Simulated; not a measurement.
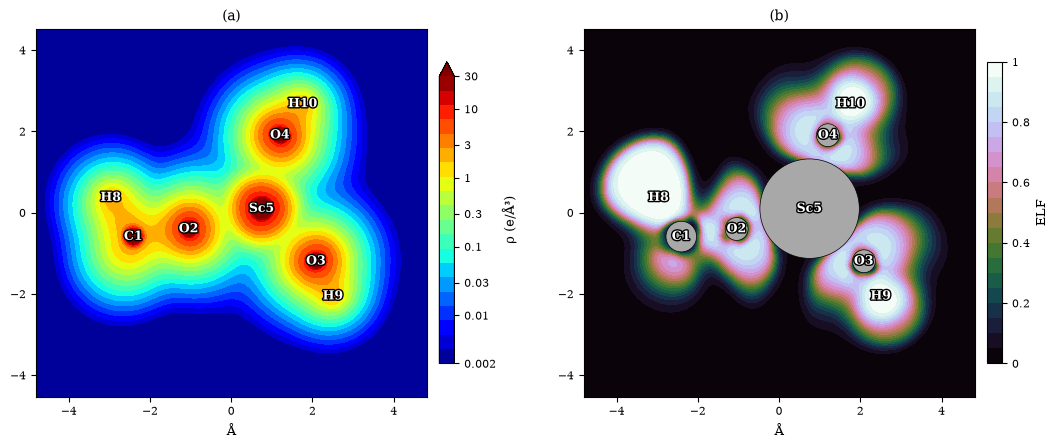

The picture shows: CH$_{5}$O$_{3}$Sc (SMILES C[O][Sc]([OH])[OH]). (a) total electron density; (b) ELF on the plane of atoms O3, Sc5 and O4. Grey discs cover the atomic cores in the ELF map.

Geometry: PBE0-D4/def2-SVP.

The calculation used isolated molecule in a Gaussian basis; Kohn-Sham density functional theory, functional PBE0.

```yaml
atoms:
  - { symbol: C, position_ang: [0.0733, -1.9005, -0.9508] }
  - { symbol: O, position_ang: [0.0071, -0.7537, -0.1941] }
  - { symbol: O, position_ang: [-0.7693, 1.1482, 2.3019] }
  - { symbol: O, position_ang: [0.9141, 2.3372, -0.1807] }
  - { symbol: Sc, position_ang: [0.0480, 0.9103, 0.6474] }
  - { symbol: H, position_ang: [-0.9349, -2.2788, -1.2100] }
  - { symbol: H, position_ang: [0.5916, -2.7174, -0.4116] }
  - { symbol: H, position_ang: [0.6167, -1.7430, -1.9031] }
  - { symbol: H, position_ang: [-1.2566, 0.9496, 3.1008] }
  - { symbol: H, position_ang: [1.2390, 3.2298, -0.2944] }
```

Describe what can be read from this map.

Answer.
- The plane passes through C, O, Sc and H nuclei.
- C–O (1.38 Å): ρ at the midpoint is about 2.2 e/Å³, with its minimum of 1.9 e/Å³ about 0.5 Å from C; the ELF peaks at about 0.90 between the atoms (a polar covalent bond).
- Sc–O (1.86 Å): ρ at the midpoint is about 0.82 e/Å³; the ELF peaks at about 0.80 in the valence shell of O, 0.5 Å from its nucleus, and drops to about 0.15 between the two atoms.
- O–H (0.96 Å): the density is about 3.8 e/Å³ at the midpoint; the ELF climbs to about 1 towards the hydrogen, as it does in any bond to H; a covalent bond by its length.
- C–H (1.11 Å): ρ is about 2 e/Å³ halfway; the ELF climbs to about 1 towards the hydrogen; an ordinary covalent bond to hydrogen.

Cost: the run behind this (10 atoms in its input) took 11 s of wall time on 2 threads of Arm Neoverse V1. The command was `dft run input.yaml --threads 2 --pin off --max-ram 5220MiB --events-out events.jsonl --progress --plain --runs-dir runs`. The host was shared with other jobs. The program was a development build.
